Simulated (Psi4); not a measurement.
**Geometry relaxation of PF5 (part 1 of 2)**

The run: geometry relaxation of PF5, SMILES FP(F)(F)(F)F. Method and program: B3LYP/3-21G, RKS (Psi4 1.11).

The atoms were displaced at random from an optimised geometry.

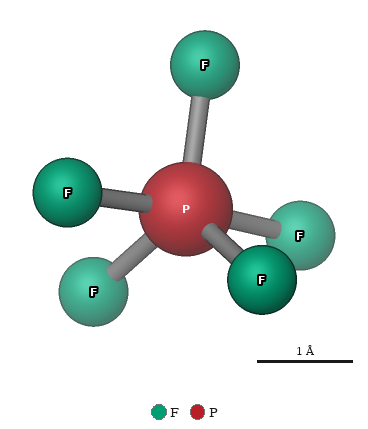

The input geometry (ball-and-stick view, seen at a tilt).

**Input file (f5p.py)**
```python
import psi4

psi4.set_memory('1600 MB')
psi4.set_num_threads(1)
psi4.core.set_output_file('psi4.out', False)

molecule = psi4.geometry("""
0 1
F     -0.001569    -1.195463     1.020082
P      0.038356    -0.055355    -0.028084
F     -1.284175     0.496352    -0.708978
F      0.023941    -0.976014    -1.211851
F      1.374972     0.645661    -0.397052
F     -0.149109     0.994476     1.181831
""")

psi4.set_options({
    'basis': '3-21G',
    'reference': 'rks',
    'geom_maxiter': 60,
})

e = psi4.optimize('B3LYP')
print(f'B3LYP energy: {e:.10f} Eh')
print(molecule.to_string(dtype='xyz', units='Angstrom'))
```

Machine: 1 thread of Intel Xeon @ 2.50GHz (Skylake/Cascade Lake), 12 GiB of memory available, shared host.

Launch command:
```bash
python f5p.py
```

**Output**
```
gradient() will perform analytic gradient computation.

   => Loading Basis Set <=

    Name: 3-21G
    Role: ORBITAL
    Keyword: BASIS

         ---------------------------------------------------------
                                   SCF
                              RKS Reference
                        1 Threads,   1525 MiB Core
         ---------------------------------------------------------

  ==> Geometry <==

    Molecular point group: c1
    Full point group: C1

    Geometry (in Angstrom), charge = 0, multiplicity = 1:

       Center              X                  Y                   Z               Mass
    ------------   -----------------  -----------------  -----------------  -----------------
         F           -0.005579827499    -1.176574784751     1.044478101888    18.998403162730
         P            0.034345172501    -0.036466784751    -0.003687898112    30.973761998420
         F           -1.288185827499     0.515240215249    -0.684581898112    18.998403162730
         F            0.019930172501    -0.957125784751    -1.187454898112    18.998403162730
         F            1.370961172501     0.664549215249    -0.372655898112    18.998403162730
         F           -0.153119827499     1.013364215249     1.206227101888    18.998403162730

  Running in c1 symmetry.

  Rotational constants: A =      0.12238  B =      0.10495  C =      0.10289 [cm^-1]
  Rotational constants: A =   3668.79181  B =   3146.22389  C =   3084.50032 [MHz]
  Nuclear repulsion =  407.232038797335861

  Charge       = 0
  Multiplicity = 1
  Electrons    = 60
  Nalpha       = 30
  Nbeta        = 30

  ==> Algorithm <==

  SCF Algorithm Type is DF.
  DIIS enabled.
  MOM disabled.
  Fractional occupation disabled.
  Guess Type is SAD.
  Energy threshold   = 1.00e-08
  Density threshold  = 1.00e-08
  Integral threshold = 1.00e-12

  ==> Primary Basis <==

  Basis Set: 3-21G
    Blend: 3-21G
    Number of shells: 32
    Number of basis functions: 58
    Number of Cartesian functions: 58
    Spherical Harmonics?: false
    Max angular momentum: 1

  ==> DFT Potential <==

   => LibXC <=

    Version 7.1.2

   => Composite Functional: B3LYP <=

    B3LYP Hyb-GGA Exchange-Correlation Functional

    Deriv               =              1
    GGA                 =           TRUE
    Meta                =          FALSE

    Exchange Hybrid     =           TRUE
    MP2 Hybrid          =          FALSE

   => Exchange Functionals <=

    0.0800   Slater exchange
    0.7200         Becke 88

   => Exact (HF) Exchange <=

    0.2000               HF

   => Correlation Functionals <=

    0.1900   Vosko, Wilk & Nusair (VWN5_RPA)
    0.8100   Lee, Yang & Parr

   => LibXC Density Thresholds  <==

    XC_HYB_GGA_XC_B3LYP:  1.00E-15

   => Molecular Quadrature <=

    Radial Scheme          =       TREUTLER
    Pruning Scheme         =           NONE
    Nuclear Scheme         =       TREUTLER

    Blocking Scheme        =         OCTREE
    BS radius alpha        =              1
    Pruning alpha          =              1
    Radial Points          =             75
    Spherical Points       =            302
    Total Points           =         129495
    Total Blocks           =           1051
    Max Points             =            255
    Max Functions          =             54
    Weights Tolerance      =       1.00E-15

   => Loading Basis Set <=

    Name: (3-21G AUX)
    Role: JKFIT
    Keyword: DF_BASIS_SCF

  ==> Integral Setup <==

  DFHelper Memory: AOs need 0.019 GiB; user supplied 0.972 GiB.
  SCF_SUBTYPE=INCORE selected. In-core MEM_DF algorithm will be used.
  Using in-core AOs.

  ==> MemDFJK: Density-Fitted J/K Matrices <==

    J tasked:                   Yes
    K tasked:                   Yes
    wK tasked:                   No
    Memory [MiB]:               995
    Algorithm:                 Core
    Schwarz Cutoff:           1E-12
    Mask sparsity (%):       6.1237
    Fitting Condition:        1E-10

   => Auxiliary Basis Set <=

  Basis Set: (3-21G AUX)
    Blend: DEF2-UNIVERSAL-JKFIT
    Number of shells: 163
    Number of basis functions: 620
    Number of Cartesian functions: 620
    Spherical Harmonics?: false
    Max angular momentum: 4

  Cached 100.0% of DFT collocation blocks in 0.146 [GiB].

  Minimum eigenvalue in the overlap matrix is 6.3274011198E-02.
  Reciprocal condition number of the overlap matrix is 2.0803723989E-02.
    Using symmetric orthogonalization.

  ==> Pre-Iterations <==

  SCF Guess: Superposition of Atomic Densities via on-the-fly atomic UHF (no occupation information).

   -------------------------
    Irrep   Nso     Nmo
   -------------------------
     A         58      58
   -------------------------
    Total      58      58
   -------------------------

  ==> Iterations <==

                           Total Energy        Delta E     RMS |[F,P]|

   @DF-RKS iter SAD:  -836.15506598775596   -8.36155e+02   0.00000e+00
   @DF-RKS iter   1:  -835.95036059726920    2.04705e-01   1.22871e-02 ADIIS/DIIS
   @DF-RKS iter   2:  -835.88174534081281    6.86153e-02   1.53724e-02 ADIIS/DIIS
   @DF-RKS iter   3:  -836.12228425848900   -2.40539e-01   5.95541e-04 ADIIS/DIIS
   @DF-RKS iter   4:  -836.12245745578684   -1.73197e-04   4.32110e-04 ADIIS/DIIS
   @DF-RKS iter   5:  -836.12263204637247   -1.74591e-04   2.60846e-05 DIIS
   @DF-RKS iter   6:  -836.12263246608325   -4.19711e-07   1.50376e-05 DIIS
   @DF-RKS iter   7:  -836.12263268251024   -2.16427e-07   1.18555e-06 DIIS
   @DF-RKS iter   8:  -836.12263268362915   -1.11891e-09   5.52536e-07 DIIS
   @DF-RKS iter   9:  -836.12263268393224   -3.03089e-10   3.46876e-08 DIIS
   @DF-RKS iter  10:  -836.12263268393440   -2.16005e-12   3.95318e-09 DIIS
  Energy and wave function converged.

  ==> Post-Iterations <==

   Electrons on quadrature grid:
      Ntotal   =   59.9999459392 ; deviation = -5.406e-05

    Orbital Energies [Eh]
    ---------------------

    Doubly Occupied:

       1A    -76.875843     2A    -24.639444     3A    -24.638933
       4A    -24.610909     5A    -24.599877     6A    -24.570182
       7A     -6.830020     8A     -4.993820     9A     -4.993334
      10A     -4.992706    11A     -1.369082    12A     -1.287713
      13A     -1.281518    14A     -1.245704    15A     -1.193021
      16A     -0.708135    17A     -0.611081    18A     -0.603656
      19A     -0.592495    20A     -0.512158    21A     -0.508131
      22A     -0.494290    23A     -0.490952    24A     -0.471435
      25A     -0.458364    26A     -0.442146    27A     -0.436100
      28A     -0.421343    29A     -0.400211    30A     -0.388387

    Virtual:

      31A     -0.002495    32A      0.079945    33A      0.106257
      34A      0.216758    35A      0.324305    36A      0.380108
      37A      0.388912    38A      0.425355    39A      1.542458
      40A      1.552478    41A      1.708129    42A      1.732763
      43A      1.762101    44A      1.870030    45A      1.894831
      46A      1.912550    47A      1.931740    48A      1.940058
      49A      1.954817    50A      1.986865    51A      2.011559
      52A      2.036362    53A      2.180542    54A      2.984664
      55A      3.303898    56A      3.362799    57A      3.760553
      58A      3.784212

    Final Occupation by Irrep:
              A
    DOCC [    30 ]
    NA   [    30 ]
    NB   [    30 ]

  @DF-RKS Final Energy:  -836.12263268393440

   => Energetics <=

    Nuclear Repulsion Energy =            407.2320387973358606
    One-Electron Energy =               -1971.6722713888673297
    Two-Electron Energy =                 789.4617255291946094
    DFT Exchange-Correlation Energy =     -61.1441256215975812
    Empirical Dispersion Energy =           0.0000000000000000
    VV10 Nonlocal Energy =                  0.0000000000000000
    Total Energy =                       -836.1226326839343983

Computation Completed

Properties will be evaluated at   0.000000,   0.000000,   0.000000 [a0]

Properties computed using the SCF density matrix

 Multipole Moments:

 ------------------------------------------------------------------------------------
     Multipole            Electronic (a.u.)      Nuclear  (a.u.)        Total (a.u.)
 ------------------------------------------------------------------------------------

 L = 1.  Multiply by 2.5417464519 to convert [e a0] to [Debye]
 Dipole X            :          0.2016910            0.0212223            0.2229133
 Dipole Y            :         -0.2114604           -0.0225333           -0.2339937
 Dipole Z            :         -0.0380816           -0.0022788           -0.0403604
 Magnitude           :                                                    0.3256875

 ------------------------------------------------------------------------------------

	total time  =          5 seconds =       0.08 minutes

         ------------------------------------------------------------
                                   SCF GRAD
         ------------------------------------------------------------

  ==> Geometry <==

    Molecular point group: c1
    Full point group: C1

    Geometry (in Angstrom), charge = 0, multiplicity = 1:

       Center              X                  Y                   Z               Mass
    ------------   -----------------  -----------------  -----------------  -----------------
         F           -0.005579827499    -1.176574784751     1.044478101888    18.998403162730
         P            0.034345172501    -0.036466784751    -0.003687898112    30.973761998420
         F           -1.288185827499     0.515240215249    -0.684581898112    18.998403162730
         F            0.019930172501    -0.957125784751    -1.187454898112    18.998403162730
         F            1.370961172501     0.664549215249    -0.372655898112    18.998403162730
         F           -0.153119827499     1.013364215249     1.206227101888    18.998403162730

  Nuclear repulsion =  407.232038797335861

  ==> Basis Set <==

  Basis Set: 3-21G
    Blend: 3-21G
    Number of shells: 32
    Number of basis functions: 58
    Number of Cartesian functions: 58
    Spherical Harmonics?: false
    Max angular momentum: 1

  ==> DFJKGrad: Density-Fitted SCF Gradients <==

    Gradient:                    1
    J tasked:                  Yes
    K tasked:                  Yes
    wK tasked:                  No
    Integrals threads:           1
    Memory [MiB]:             1144
    Schwarz Cutoff:          1E-12
    Fitting Condition:       1E-10

   => Auxiliary Basis Set <=

  Basis Set: (3-21G AUX)
    Blend: DEF2-UNIVERSAL-JKFIT
    Number of shells: 163
    Number of basis functions: 620
    Number of Cartesian functions: 620
    Spherical Harmonics?: false
    Max angular momentum: 4

  ==> DFT Potential <==

   => LibXC <=

    Version 7.1.2

   => Composite Functional: B3LYP <=

    B3LYP Hyb-GGA Exchange-Correlation Functional

    Deriv               =              1
    GGA                 =           TRUE
    Meta                =          FALSE

    Exchange Hybrid     =           TRUE
    MP2 Hybrid          =          FALSE

   => Exchange Functionals <=

    0.0800   Slater exchange
    0.7200         Becke 88

   => Exact (HF) Exchange <=

    0.2000               HF

   => Correlation Functionals <=

    0.1900   Vosko, Wilk & Nusair (VWN5_RPA)
    0.8100   Lee, Yang & Parr

   => LibXC Density Thresholds  <==

    XC_HYB_GGA_XC_B3LYP:  1.00E-15

   => Molecular Quadrature <=

    Radial Scheme          =       TREUTLER
    Pruning Scheme         =           NONE
    Nuclear Scheme         =       TREUTLER

    Blocking Scheme        =         OCTREE
    BS radius alpha        =              1
    Pruning alpha          =              1
    Radial Points          =             75
    Spherical Points       =            302
    Total Points           =         129495
    Total Blocks           =           1051
    Max Points             =            255
    Max Functions          =             54
    Weights Tolerance      =       1.00E-15

  -Total Gradient:
     Atom            X                  Y                   Z
    ------   -----------------  -----------------  -----------------
       1       -0.004267880389     0.053442372762    -0.034787864814
       2        0.044322569702    -0.096014192620    -0.065731419330
       3        0.041954844949    -0.034939084284    -0.003860617593
       4       -0.033795062056     0.110732806465     0.106567168755
       5       -0.052374434301    -0.014356290293     0.017168634878
       6        0.004483301971    -0.018902042196    -0.019559111100

	total time  =          1 seconds =       0.02 minutes

    			-----------------------------------------

    			 OPTKING 3.0: for geometry optimizations

    			        with contributions from

    			-----------------------------------------

	                            ===> Fragment 1 <==

	 Z (Atomic Numbers)          Masses                          Geom
	       9.000000            18.998403         -0.01054435 -2.22340411  1.97377756
	      15.000000            30.973762          0.06490297 -0.06891224 -0.00696912
	       9.000000            18.998403         -2.43431841  0.97366290 -1.29367230
	       9.000000            18.998403          0.03766257 -1.80870560 -2.24396454
	       9.000000            18.998403          2.59074114  1.25581601 -0.70421759
	       9.000000            18.998403         -0.28935454  1.91498083  2.27943887
```

Cost: the Psi4 run behind this (6 atoms in its input) lasted 12 s of wall time on one thread of Intel Xeon Platinum 8259CL (Skylake/Cascade Lake). The machine was shared, so the time is rough.
